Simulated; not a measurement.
CH$_{3}$AlBF

Input file:

```
crystal:
  periodic: [false, false, false]
  atoms:
    - {symbol: B, position_ang: [-1.549220, -0.142392, -1.281820]}
    - {symbol: C, position_ang: [-1.238689, -1.013950, -0.274451]}
    - {symbol: Al, position_ang: [0.441239, -0.473632, -0.046480]}
    - {symbol: F, position_ang: [0.644908, 0.640746, 1.776020]}
    - {symbol: H, position_ang: [-1.960490, 0.543623, -2.151057]}
    - {symbol: H, position_ang: [1.538513, 0.804598, 1.978441]}
    - {symbol: H, position_ang: [2.024182, -0.434376, -0.114222]}
basis:
  gaussian: {orbitals: def2-TZVPP}
hamiltonian: {xc: pbe0, dispersion: d4}
output: {orbitals: {seedname: orbitals}}
```

Command:

```sh
dft run in.yaml --threads 2 --pin off --events-out ev --progress --plain --max-ram 4352MiB
```

Geometry: PBE0-D4/def2-TZVP.

These are results of RKS PBE0-D4/def2-TZVPP, not measurements.

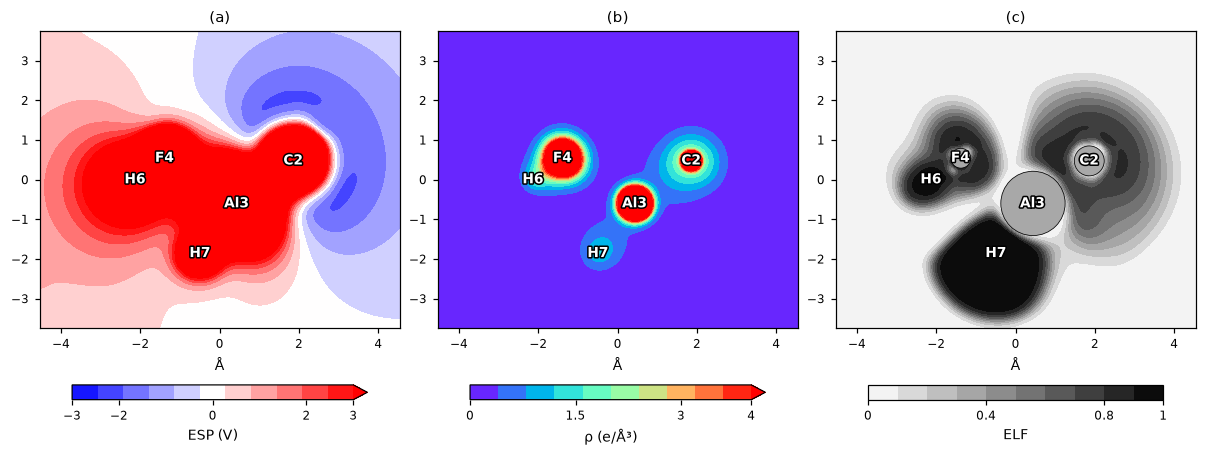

Figure 1. (a) molecular electrostatic potential; (b) electron density; (c) electron localisation function on the plane of atoms C2, Al3 and F4. Grey discs cover the atomic cores in the ELF map.

**What does the map show?**

The section cuts through C, Al, F and H sites. C–Al (1.78 Å): the density is about 0.76 e/Å³ at the midpoint; the ELF peaks at about 0.75 in the valence shell of C, 0.7 Å from its nucleus, and is about 0.50 at the midpoint. Al–F (2.15 Å): ρ at the midpoint is about 0.25 e/Å³, with its minimum of 0.19 e/Å³ about 0.9 Å from Al; the ELF is about 0.25 at the midpoint. F–H (0.93 Å): ρ is about 4.7 e/Å³ halfway; the ELF climbs to about 1 towards the hydrogen, as it does in any bond to H; an ordinary covalent bond to hydrogen. Al–H (1.58 Å): the density is about 0.56 e/Å³ at the midpoint; the ELF climbs to about 1 towards the hydrogen. The ELF also peaks beside C2 and F4, away from the bonds: lone-pair regions. In this plane, outside the dense part of the molecule, the potential is most negative (−2.0 V) near C2.

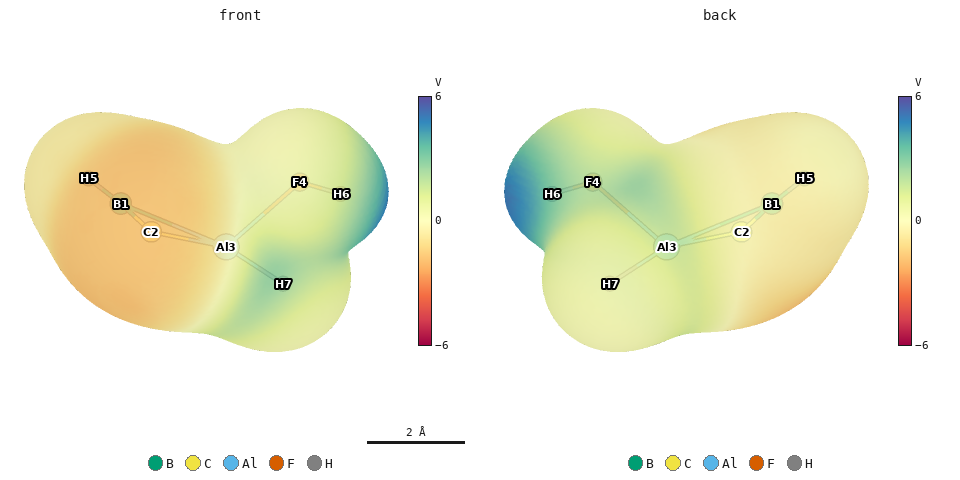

Figure 2. The molecular electrostatic potential painted on the density surface at 0.002 e/bohr³, seen from the front and from behind; red is negative and blue positive.

**Which sites attract a positive test charge, and which a negative one?**

A positive charge is drawn to the negative regions and a negative charge to the positive ones. The most negative region (about −1.9 V) lies over C2, the most positive (about +5.0 V) over H6.

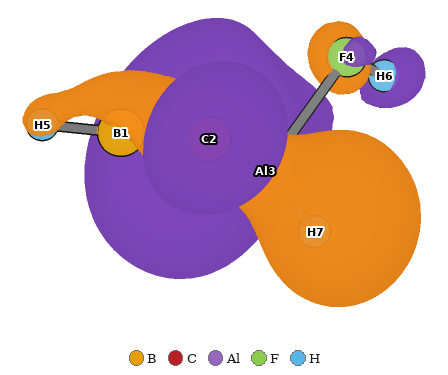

Figure 3. The LUMO at ±0.08 Å⁻³ᐟ² (orange and purple are the two phases), seen at a tilt.

**What is the character of this orbital?**

Its weight (Hirshfeld) is mainly on Al3 (about 55 %), C2 (about 20 %), B1 (about 10 %) and H7 (about 5 %). Its energy is −1.08 eV.

Run time: the PBE0-D4/def2-TZVPP run behind this (7 atoms in its input) took 1.9 s of wall time on 2 threads of Arm Neoverse V2. The host was shared with other jobs. The program was a development build.
